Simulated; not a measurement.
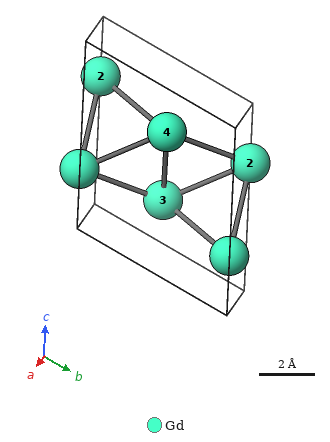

**Figure 1.** The input geometry (ball-and-stick view of the reduced cell, seen slightly off an axis; atoms are numbered from 1 in the order of the input). An atom can appear more than once, as a periodic image. Near neighbours in the periodic cell (some may lie outside the picture): Gd has 12 Gd at 3.57 to 3.64 Å.

Run report: Gd, single-point calculation

Gd (P6₃/mmc, 4 atoms in the cell), computed with DFT LDA+U, scalar-relativistic, plane waves, PAW, Ueff = 6 eV on Gd f, spin-polarised.

It belongs to a series of runs on one base structure; here: coarse mesh, to find the state of the open shells. Figures and captions count atoms from 1; the log counts them from 0 in places.

Log:
```
Gd: projections on atomic orbitals take those of the free atom [Kr 4d10] 4f7 5s2 5p6 5d1 6s2, of charge +0.00 (hamiltonian.pseudopotentials.projection_atoms); the dataset's partial waves leave at most 2.5e-4 of an orbital's norm unspanned inside its sphere
Engine: dft, x86_64-unknown-linux-gnu
Pseudopotentials: kind: paw
Pseudopotential: Gd, paw, valence charge 18, recommended cutoff 420 eV (normal), Gd.paw
Functional definition: SPW92
  exchange = slater_x
  correlation = pw_c
Crystal: 4 atoms, lattice volume = 132.652 Å³
Basis set: ecut = 420 eV, 2587 PW (Γ)
Bands: 60, of which v1, the nominal top of the filled ones, is band 36 counted from 1 (35 counted from 0)
Symmetry: 16 space group operations
Space group: P63/mmc (ITA 194), of the structure as read, at distance tolerance 5.1e-5 Å
Magnetic group: BNS 194.263 (UNI 1493), of the structure as read, at distance tolerance 5.1e-5 Å
k-points: 18 of 64
Non-local potential: Gd, projectors of the file, l = 0: 3, l = 1: 2, l = 2: 2, l = 3: 3
PAW form: soft (Blöchl's): semilocal exchange-correlation on the pseudo side does not see the compensation charge
PAW frozen core: Gd, regenerated for the run's functional, and the local potential with it (the file was generated under x = pbe(κ = 0.804, μ = 0.2195149727645171), c = pbe(β = 0.06672455060314922))
PAW one-centre angular grid: Gd, 590 points (default); XC on 64 Gauss nodes
Initial density: superposition of atomic densities (chi_scale 0.1, normalization cell)
Initial wavefunctions: pseudopotential atomic-orbital guess
Functional: x = slater, c = lda
SCF iter   1: F=—  HF=-36504.610551 eV  |F-HF|=—  |Δ(HF+E_count)|=         —  Δρ=5.52e-2 (↑1.62e-2 ↓5.52e-2)  dr2=2.47e0  dr2_m=1.43e0  M=29.552 μB ∫|m|=29.552 μB  β_m=0.30  ethr=3.10e-3  ⟨swp⟩=5.1  Hψ=7451  notcnv=0  defer=97
preconditioner: auto → Kerker (q_TF=auto, 2.464 Å⁻¹)  [metal: Δε(μ)=0.019 eV  Ē_g=14.178 eV  σ=0.050 eV  W_gap=0.21  n_scr=38 (ndim 8)  ℏωp=25.8 eV  f_vac=0.000  D(μ)=4.00/eV (n_scr^D=34)]
spin=Collinear: Kerker preconditioning applied to the charge; magnetization (m = ρ↑ − ρ↓) channel mixes plain (no charge-response kernel on spin).
SCF iter   2: F=—  HF=-36505.458004 eV  |F-HF|=—  |Δ(HF+E_count)|=   8.47e-1  Δρ=4.48e-2 (↑1.56e-2 ↓4.48e-2)  dr2=1.54e0  dr2_m=1.02e0  M=30.225 μB ∫|m|=30.225 μB  β_m=0.45  ethr=3.10e-3  ⟨swp⟩=2.5  Hψ=4006  notcnv=0
SCF iter   3: F=—  HF=-36506.776244 eV  |F-HF|=—  |Δ(HF+E_count)|=    1.32e0  Δρ=5.72e-3 (↑4.34e-3 ↓5.72e-3)  dr2=1.56e-1  dr2_m=2.14e-3  M=31.120 μB ∫|m|=31.120 μB  β_m=0.52  ethr=2.13e-3  ⟨swp⟩=3.2  Hψ=4890  notcnv=0
SCF iter   4: F=—  HF=-36506.673664 eV  |F-HF|=—  |Δ(HF+E_count)|=   1.03e-1  Δρ=3.37e-3 (↑2.62e-3 ↓3.37e-3)  dr2=1.25e-2  dr2_m=7.74e-3  M=31.200 μB ∫|m|=31.200 μB  β_m=0.76  ethr=2.16e-4  ⟨swp⟩=3.8  Hψ=5625  notcnv=0
SCF iter   5: F=—  HF=-36506.699821 eV  |F-HF|=—  |Δ(HF+E_count)|=   2.62e-2  Δρ=3.58e-3 (↑1.47e-3 ↓3.58e-3)  dr2=1.61e-2  dr2_m=6.21e-3  M=31.138 μB ∫|m|=31.138 μB  β_m=0.72  ethr=1.73e-5  ⟨swp⟩=2.5  Hψ=4763  notcnv=0
SCF iter   6: F=—  HF=-36506.704620 eV  |F-HF|=—  |Δ(HF+E_count)|=   4.80e-3  Δρ=9.93e-4 (↑5.27e-4 ↓9.93e-4)  dr2=1.29e-3  dr2_m=5.64e-4  M=31.181 μB ∫|m|=31.181 μB  β_m=0.86  ethr=1.73e-5  ⟨swp⟩=2.2  Hψ=4201  notcnv=0
SCF iter   7: F=—  HF=-36506.705251 eV  |F-HF|=—  |Δ(HF+E_count)|=   6.31e-4  Δρ=1.65e-4 (↑9.37e-5 ↓1.65e-4)  dr2=5.77e-5  dr2_m=1.07e-5  M=31.198 μB ∫|m|=31.198 μB  β_m=0.93  ethr=1.79e-6  ⟨swp⟩=2.1  Hψ=4105  notcnv=0
SCF iter   8: F=—  HF=-36506.705275 eV  |F-HF|=—  |Δ(HF+E_count)|=   2.46e-5  Δρ=1.58e-5 (↑1.58e-5 ↓1.30e-5)  dr2=8.67e-7  dr2_m=1.01e-7  M=31.201 μB ∫|m|=31.201 μB  β_m=0.97  ethr=8.02e-8  ⟨swp⟩=2.1  Hψ=3379  notcnv=0
Initial density: handed on by an earlier stage of this run
iter 1 solved again at ethr=7.66e-9 eV; its pass at ethr=1.39e-6 eV (dr2=5.52e-6 eV) is discarded
SCF iter   1: F=—  HF=-36506.705275 eV  |F-HF|=—  |Δ(HF+E_count)|=         —  Δρ=1.54e-5 (↑1.54e-5 ↓1.23e-5)  dr2=8.81e-7  dr2_m=7.90e-8  M=31.200 μB ∫|m|=31.200 μB  ethr=7.66e-9  ⟨swp⟩=3.0  Hψ=17010  notcnv=0
iteration 1: the SCF starts in the orbital order of the open f shells that the search before it chose, by its bands or by converging an SCF in each of two, with that order's moments; no other order was found more than 0.2 meV higher (one found slightly lower counts as degenerate)
preconditioner: auto → Kerker (q_TF=auto, 2.464 Å⁻¹)  [metal: Δε(μ)=0.043 eV  Ē_g=14.388 eV  σ=0.050 eV  W_gap=0.39  n_scr=38 (ndim 8)  ℏωp=25.8 eV  f_vac=0.000  D(μ)=2.95/eV (n_scr^D=20)]
spin=Collinear: Kerker preconditioning applied to the charge; magnetization (m = ρ↑ − ρ↓) channel mixes plain (no charge-response kernel on spin).
SCF iter   2: F=—  HF=-36506.705275 eV  |F-HF|=—  |Δ(HF+E_count)|=         —  Δρ=5.91e-6 (↑5.91e-6 ↓2.85e-6)  dr2=9.50e-8  dr2_m=5.69e-9  M=31.200 μB ∫|m|=31.200 μB  β_m=0.30  ethr=1.22e-9  ⟨swp⟩=2.6  Hψ=3305  notcnv=0
Mixer restart at iter 2: flushing history
SCF iter   3: F=—  HF=-36506.705275 eV  |F-HF|=—  |Δ(HF+E_count)|=   4.78e-8  Δρ=3.12e-6 (↑3.12e-6 ↓2.17e-6)  dr2=4.76e-8  dr2_m=1.23e-9  M=31.200 μB ∫|m|=31.200 μB  β_m=0.41  ethr=1.32e-10  ⟨swp⟩=2.1  Hψ=3111  notcnv=0
SCF iter   4: F=-36506.705275 eV  HF=-36506.705275 eV  |F-HF|=8.28e-9  |Δ(HF+E_count)|=   1.47e-8  Δρ=1.41e-6 (↑1.41e-6 ↓1.30e-6)  dr2=1.74e-8  dr2_m=1.48e-10  M=31.201 μB ∫|m|=31.201 μB  ethr=6.61e-11  ⟨swp⟩=4.0  Hψ=7855  notcnv=0
SCF 1 converged in 4 iterations: F = -36506.705275 eV  dr2 = 1.74e-8
  greatest PAW one-centre occupation: 0.998 electrons in one spin orbital (limit 2), on the Gd atom at site 3 (counted from 0), in its partial waves of l = 0
SCF converged after 12 iterations (8 of them in the search for the orbital order of the open f shells)
Magnetization: 31.2005 μB (51.6003 up, 20.3997 down)
Absolute magnetization: 31.2005 μB (∫|ρ↑−ρ↓|, with the PAW one-centre terms)
Spin contamination: 0.0167 ħ² per cell (⟨S²⟩ above its minimum at these occupations)
Per-site moments (μB) at R_I (Å): [(7.492339017853155, 1.474048703872338), (7.492339017853158, 1.474048703872338), (7.492339017853153, 1.4740487038723387), (7.4923390178531575, 1.4740487038723387)]
Free energy (F): -36506.705275 eV
Harris-Foulkes:  -36506.705275 eV  (|F-HF|=8.28e-9)
Internal energy: -36506.701586 eV  (E = F + TS)
E sigma→0 (E₀):  -36506.703430 eV
Entropy (-TS):   -0.003689 eV (-0.922 meV/atom)
Fermi energy:    12.004239 eV
--- Per-component energies (eV) ---
  E_band       = -254.552290
  E_kinetic    = 1618.107018
  E_local      = -8499.543893  (includes V_loc(G=0)·N_el)
  E_nonlocal   = 1170.091973
  E_hartree    = 3489.646203
  E_xc         = -925.980601
  E_vxc        = -1010.741393  (∫ρ·V_xc dr)
  E_hubbard    = 0.100965  (on-site DFT+U / exact-exchange correction)
  E_vhub       = -83.818287  (the Hubbard potential's part of the band-sum identity)
  E_paw        = -24977.123278  (= ΣΔE_a)
  E_vpaw       = -427.938801  (= ΣTr[D̂ρ^β])
  E_aug_tail   = 0.000000  (compensation charges beyond the density's cutoff)
  E_ewald      = -8387.116105
  E_core_change = 5.116133  (= ΣΔE_core)
  E_smearing   = -0.003689  (= −TS)
  E_closure    = 0.000000  (closes the sum)
  Σ components = -36506.705275   (vs F -36506.705275, Δ=0.00e0)
--- Forces (eV/Å), atoms counted from 1 ---
  atom   1  Gd     0.00000000     0.03211595     0.00000000
  atom   2  Gd    -0.00000000    -0.03211595     0.00000000
  atom   3  Gd     0.00000000     0.03211595     0.00000000
  atom   4  Gd     0.00000000    -0.03211595     0.00000000
  max |Σ_I F_I| component: 0.00e0 eV/Å
--- Stress (GPa, compression-positive) ---
       -3.281599      -0.000000       0.000000
       -0.000000      -3.794415       0.000000
        0.000000       0.000000      -3.570064
  P = ⅓ Tr σ = -3.5487 GPa (-35.487 kbar)
--- Band table (eV; the first three rows and the last of 36) ---
  k-point 0 ↑: bands = ["-33.5266", "-33.4581", "-33.4566", "-33.4566", "-11.2696", "-11.2072", "-11.2072", "-10.7401", "-10.7401", "-10.7265", "-10.7265", "-10.6788", "-10.6690", "-10.5722", "-10.5624", "-10.5418", "3.6737", "3.6827", "3.6957", "3.7063", "3.7063", "3.7193", "3.7193", "3.7344", "3.7349", "3.7358", "3.7358", "3.7429", "3.7446", "3.7564", "3.7571", "3.7638", "3.7658", "3.7658", "3.7678", "3.7678", "3.7909", "3.7909", "3.7964", "3.7964", "3.8005", "3.8021", "3.8239", "3.8291", "6.8695", "9.4230", "9.7036", "9.7036", "11.4161", "11.4161", "13.0383", "13.0985", "13.1038", "13.2931", "13.4113", "13.4113", "13.7192", "13.7233", "14.2762", "14.2846"]
  k-point 1 ↑: bands = ["-33.5167", "-33.4683", "-33.4577", "-33.4555", "-11.2138", "-11.1691", "-11.1057", "-10.7961", "-10.7559", "-10.7350", "-10.6979", "-10.6910", "-10.6859", "-10.6562", "-10.5869", "-10.5696", "3.6761", "3.6911", "3.7024", "3.7042", "3.7148", "3.7198", "3.7261", "3.7272", "3.7279", "3.7326", "3.7499", "3.7521", "3.7522", "3.7534", "3.7568", "3.7575", "3.7586", "3.7587", "3.7699", "3.7733", "3.7813", "3.7878", "3.7914", "3.7985", "3.8004", "3.8067", "3.8122", "3.8184", "7.3353", "9.4436", "9.7400", "10.0142", "11.2037", "11.6783", "12.3015", "12.4917", "12.8850", "13.1800", "13.3244", "13.3439", "13.5006", "13.7368", "13.9120", "14.2708"]
  k-point 2 ↑: bands = ["-33.4926", "-33.4926", "-33.4566", "-33.4566", "-11.1174", "-11.1174", "-10.8943", "-10.8943", "-10.8374", "-10.8374", "-10.7351", "-10.7351", "-10.6309", "-10.6309", "-10.6272", "-10.6272", "3.6853", "3.6853", "3.7102", "3.7102", "3.7250", "3.7250", "3.7298", "3.7298", "3.7336", "3.7336", "3.7407", "3.7407", "3.7458", "3.7458", "3.7587", "3.7587", "3.7741", "3.7741", "3.7743", "3.7743", "3.7815", "3.7815", "3.7844", "3.7844", "3.7895", "3.7895", "3.8150", "3.8150", "8.4936", "8.4936", "10.2902", "10.2902", "11.2515", "11.2515", "11.9730", "11.9730", "12.6336", "12.6336", "13.2462", "13.2462", "13.5146", "13.5146", "14.4699", "14.4699"]
  k-point 17 ↓: bands = ["-30.3774", "-30.3774", "-30.3575", "-30.3575", "-8.9162", "-8.9162", "-8.7968", "-8.7968", "-8.4939", "-8.4939", "-8.4062", "-8.4062", "-8.3053", "-8.3053", "-8.2545", "-8.2545", "10.4433", "10.4433", "11.0281", "11.0281", "12.2263", "12.2263", "12.2746", "12.2746", "14.0520", "14.0520", "14.1922", "14.1922", "14.3267", "14.3267", "14.7409", "14.7409", "14.7612", "14.7612", "14.7653", "14.7653", "14.7887", "14.7887", "14.8133", "14.8133", "14.9003", "14.9003", "14.9181", "14.9181", "14.9248", "14.9248", "14.9498", "14.9498", "14.9520", "14.9520", "14.9667", "14.9667", "15.0682", "15.0682", "15.0963", "15.0963", "15.1731", "15.1731", "17.3192", "17.3192"]
Occupation matrices written to [file]
--- Löwdin populations: 4 sites ---
  site symbol       q [e]    m [muB]
     0     Gd     17.9660     7.7841
     1     Gd     17.9660     7.7841
     2     Gd     17.9660     7.7841
     3     Gd     17.9660     7.7841
  spilling = 0.001886 (of n_electrons = 72.000000)
--- Occupation matrices: 4 shells (run DFT+U table (all-electron-ortho-atomic); ε = 4.39e-5) ---
  Gd0 f_4F: site group D3h (-6m2); on the run's cell C2v (mm2)
  Gd0 f_4F up     Tr n = 6.9966  λ = 0.999 0.999 0.999 1.000 1.000 1.000 1.000  [3× xz2 0.33 E'(0.67)/B1(0.67) | 2× xyz 0.50 E''(1.00)/A2(0.50) | z3 1.00 A2''(1.00)/B2(1.00) | y(3x2-y2) 1.00 A1'(1.00)/A1(1.00)]
  Gd0 f_4F dn     Tr n = 0.0051  λ = 0.000 0.001 0.001 0.001 0.001 0.001 0.001  [z3 1.00 A2''(1.00)/B2(1.00) | x(x2-3y2) 0.97 A2'(0.97)/B1(1.00) | 2× xz2 0.48 E'(0.94)/A1(0.50) | y(3x2-y2) 0.92 A1'(0.92)/A1(1.00) | z(x2-y2) 1.00 E''(1.00)/B2(1.00) | xyz 1.00 E''(1.00)/A2(1.00)]
  Gd1 f_4F: site group D3h (-6m2); on the run's cell C2v (mm2)
  Gd1 f_4F up     Tr n = 6.9966  λ = 0.999 0.999 0.999 1.000 1.000 1.000 1.000  [3× xz2 0.33 E'(0.67)/B1(0.67) | 2× xyz 0.50 E''(1.00)/A2(0.50) | z3 1.00 A2''(1.00)/B2(1.00) | y(3x2-y2) 1.00 A1'(1.00)/A1(1.00)]
  Gd1 f_4F dn     Tr n = 0.0051  λ = 0.000 0.001 0.001 0.001 0.001 0.001 0.001  [z3 1.00 A2''(1.00)/B2(1.00) | x(x2-3y2) 0.97 A2'(0.97)/B1(1.00) | 2× xz2 0.48 E'(0.94)/A1(0.50) | y(3x2-y2) 0.92 A1'(0.92)/A1(1.00) | z(x2-y2) 1.00 E''(1.00)/B2(1.00) | xyz 1.00 E''(1.00)/A2(1.00)]
  Gd2 f_4F: site group D3h (-6m2); on the run's cell C2v (mm2)
  Gd2 f_4F up     Tr n = 6.9966  λ = 0.999 0.999 0.999 1.000 1.000 1.000 1.000  [3× xz2 0.33 E'(0.67)/B1(0.67) | 2× xyz 0.50 E''(1.00)/A2(0.50) | z3 1.00 A2''(1.00)/B2(1.00) | y(3x2-y2) 1.00 A1'(1.00)/A1(1.00)]
  Gd2 f_4F dn     Tr n = 0.0051  λ = 0.000 0.001 0.001 0.001 0.001 0.001 0.001  [z3 1.00 A2''(1.00)/B2(1.00) | x(x2-3y2) 0.97 A2'(0.97)/B1(1.00) | 2× xz2 0.48 E'(0.94)/A1(0.50) | y(3x2-y2) 0.92 A1'(0.92)/A1(1.00) | z(x2-y2) 1.00 E''(1.00)/B2(1.00) | xyz 1.00 E''(1.00)/A2(1.00)]
  Gd3 f_4F: site group D3h (-6m2); on the run's cell C2v (mm2)
  Gd3 f_4F up     Tr n = 6.9966  λ = 0.999 0.999 0.999 1.000 1.000 1.000 1.000  [3× xz2 0.33 E'(0.67)/B1(0.67) | 2× xyz 0.50 E''(1.00)/A2(0.50) | z3 1.00 A2''(1.00)/B2(1.00) | y(3x2-y2) 1.00 A1'(1.00)/A1(1.00)]
  Gd3 f_4F dn     Tr n = 0.0051  λ = 0.000 0.001 0.001 0.001 0.001 0.001 0.001  [z3 1.00 A2''(1.00)/B2(1.00) | x(x2-3y2) 0.97 A2'(0.97)/B1(1.00) | 2× xz2 0.48 E'(0.94)/A1(0.50) | y(3x2-y2) 0.92 A1'(0.92)/A1(1.00) | z(x2-y2) 1.00 E''(1.00)/B2(1.00) | xyz 1.00 E''(1.00)/A2(1.00)]
  Tr n, λ and their labels are of the run-group-symmetrised matrices; stabiliser: 16 of 32 elements of G0×{1,Θ} (closed), max defect 9.5e-16 at τ = 9.3e-6
```

File populations.tsv:
```
# site	symbol	l	j	q_up	q_dn
# orbitals = lowdin
# n_electrons = 72.000000
# spilling = 0.001886
# projection_atom_Gd: [Kr 4d10] 4f7 5s2 5p6 5d1 6s2
0	Gd	0_5S	-	0.981285	0.982935
0	Gd	0_6S	-	0.408336	0.373358
0	Gd	1_5P	-	2.987175	2.966456
0	Gd	2_5D	-	1.500501	0.762373
0	Gd	3_4F	-	6.997757	0.005874
1	Gd	0_5S	-	0.981285	0.982935
1	Gd	0_6S	-	0.408336	0.373358
1	Gd	1_5P	-	2.987175	2.966456
1	Gd	2_5D	-	1.500501	0.762373
1	Gd	3_4F	-	6.997757	0.005874
2	Gd	0_5S	-	0.981285	0.982935
2	Gd	0_6S	-	0.408336	0.373358
2	Gd	1_5P	-	2.987175	2.966456
2	Gd	2_5D	-	1.500501	0.762373
2	Gd	3_4F	-	6.997757	0.005874
3	Gd	0_5S	-	0.981285	0.982935
3	Gd	0_6S	-	0.408336	0.373358
3	Gd	1_5P	-	2.987175	2.966456
3	Gd	2_5D	-	1.500501	0.762373
3	Gd	3_4F	-	6.997757	0.005874
```

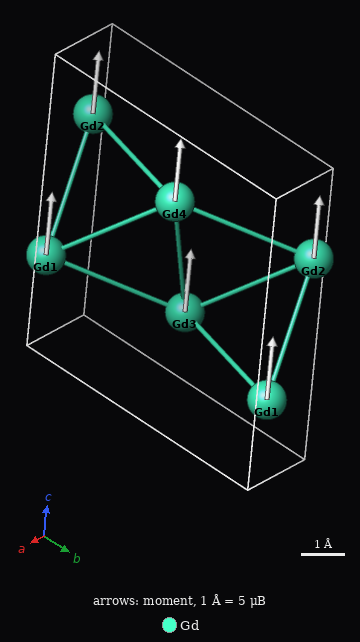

**Figure 2.** Magnetic moments of the sites as white arrows (ball-and-stick view of the reduced cell, seen slightly off an axis; atoms are numbered from 1 in the order of the input); small moments hardly show. The run is collinear, so the axis drawn is arbitrary. Site moments: all 4 Gd atoms (7.49 μB). They are counted near the atoms and needn't add up to the moment of the cell.

This output came from the following input.

Input:
```yaml
crystal:
  lattice:
    - [3.6399995402, 0.0, 0.0]
    - [-1.8199997701, 3.1523320716, 5.7803192698]
    - [0.0, 0.0, 11.5606385396]
  atoms:
    - { symbol: Gd, position: [0.3333333333, 0.6666666667, 0.0416666667], spin: 7.0 }
    - { symbol: Gd, position: [0.6666666667, 0.3333333333, 0.9583333333], spin: 7.0 }
    - { symbol: Gd, position: [0.3333333333, 0.6666666667, 0.5416666667], spin: 7.0 }
    - { symbol: Gd, position: [0.6666666667, 0.3333333333, 0.4583333333], spin: 7.0 }
basis:
  ecutwfc: 420
  ecutrho_ratio: 4
kpoints:
  mp_grid: { grid: [4, 4, 4] }
hamiltonian:
  xc: lda
  hubbard: { sites: [{ species: Gd, l: f, u_eff: 6.0 }] }
scf:
  occupations: { method: gaussian, width: 0.05 }
output:
  forces: true
  stress: true
  eigenvalues: true
  populations: true
  hubbard: { sites: [{ species: Gd, l: f }] }
magnetization:
  spin_polarized: true
```

Launched with:
```bash
dft run input.yaml --threads 4 --pin off --max-ram 9216MiB --backend cpu --events-out ev --progress --plain --runs-dir out
```

Results in brief:

| quantity | value |
| --- | --- |
| outcome | converged |
| space group (tolerance 0.01 Å) | P6₃/mmc (194) |
| electrons treated | 72 |
| free energy | −36506.7053 eV |
| Fermi energy | 12.004 eV |
| gap on the k-point mesh | none (metallic) |
| net moment of the cell | 31.20 μB |
| integrated absolute moment | 31.20 μB |
| pressure | −3.55 GPa |
| largest force (length of the vector) | 0.032 eV/Å |
| hardware | 4 threads of AMD EPYC (Zen 5), 16 GiB of memory available, shared host |
| wall time | 5 s (CPU time 16 s) |
| peak memory | 0.73 GiB |

Notes:

The k-point mesh is coarse (a preliminary or cheap run), so energies and forces are approximate. The program warns: the state was not tested for a lower one. DFT+U on an f shell has many self-consistent states, and spin–orbit coupling is left out here.
